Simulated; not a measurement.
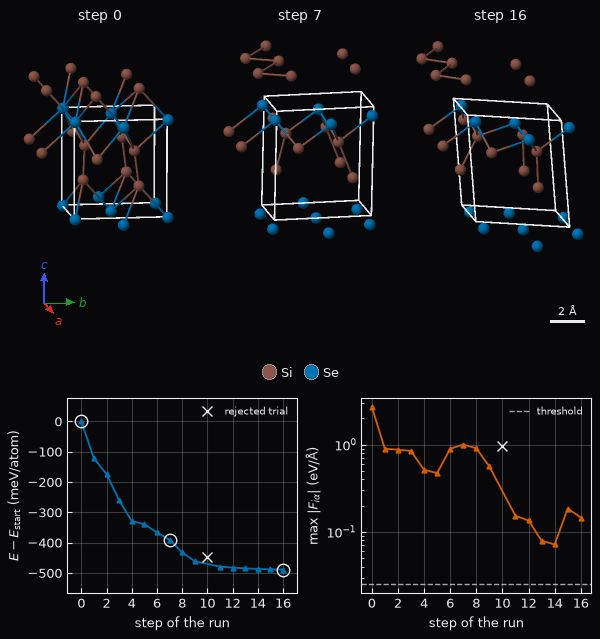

Frames of a relaxation of crystalline Si$_{2}$Se (a generated structure, set up in P1) (coarse preliminary run), marked on the history of the run. A ball-and-stick model of the cell of the calculation, seen slightly off an axis.

The calculation used DFT PBE, scalar-relativistic, plane waves, PAW.

Input
```yaml
crystal:
  lattice:
    - [1.6275227842, -2.8589346932, -0.0160657321]
    - [-4.9467495746, -2.895989739, 0.1011924036]
    - [0.1060108901, 0.0276619928, -6.125977508]
  atoms:
    - { symbol: Si, position: [0.9940829361, 0.6990342478, 0.322306491] }
    - { symbol: Si, position: [0.5280580238, 0.1595190672, 0.3280374407] }
    - { symbol: Si, position: [0.970482344, 0.6524426107, 0.679380125] }
    - { symbol: Si, position: [0.5433207302, 0.1732155258, 0.6847515291] }
    - { symbol: Se, position: [0.4534244432, 0.4723510923, -0.0079277313] }
    - { symbol: Se, position: [1.0106315226, 0.0101041229, -0.0065478546] }
basis:
  ecutwfc: 420
kpoints:
  mp_grid: { grid: [6, 4, 4] }
hamiltonian:
  xc: pbe
scf:
  occupations: { method: gaussian, width: 0.2 }
  lower_state_search: "off"
output:
  forces: true
  stress: true
  eigenvalues: true
relax:
  adjacent_minimum: "off"
  f_tol: 0.025
  max_steps: 60
  cell: { stress_tol: 0.25 }
```

Run as
```bash
dft run input.yaml --threads 1 --pin off --max-ram 2560MiB --backend cpu --events-out ev --progress --plain --runs-dir out
```

Question: Describe the path.

Answer: The run was cut off at its time limit before the relaxation converged, so the last structure is only a point on the way. Over 15 accepted moves (16 points after the start) the energy falls by 488 meV per atom. The largest force component goes from 2.7 to 0.15 eV/Å. Pressure: 1.25 GPa at the start and 0.22 GPa at the end. The line search rejected the trial step at point 10 of the run. Si2 moves most relative to the cell: 1.44 Å along [0 −3 1]. Largest moves by element: Si 1.44 Å, Se 1.08 Å. The volume changes by +27.5 %, with a 3.290 → 3.803 Å (+15.6 %), b 5.733 → 5.860 Å (+2.2 %), c 6.127 → 6.739 Å (+10.0 %), α 92.0° → 101.4°, β 89.5° → 89.9°, γ 89.3° → 90.0°. Some distances before and after: Si2–Se5 2.788 → 5.595 Å, Si1–Se6 2.737 → 3.944 Å, Si2–Se6 2.691 → 3.885 Å, Si2–Se6 (another image) 2.795 → 3.900 Å. New bonds form: Si1–Si2 (3.04 → 2.38 Å), Si1–Si2 (3.19 → 2.39 Å). Bond angles that change, for instance: Si3–Se5–Si4 71.5° → 102.0°, Se6–Si4–Se6 75.0° → 101.8°, Si4–Se6–Si4 75.0° → 101.8°. The space group stays P1 (No. 1). Cost: 6.8 min on 1 thread of Arm Neoverse V1, with other jobs on the host, peak memory 0.42 GiB. From step 0 to 7: Si2 moves most (0.67 Å), volume +25.4 %, energy −390 meV per atom. From step 7 to 16: Si2 moves most (0.76 Å), volume +1.7 %, energy −98.4 meV per atom.
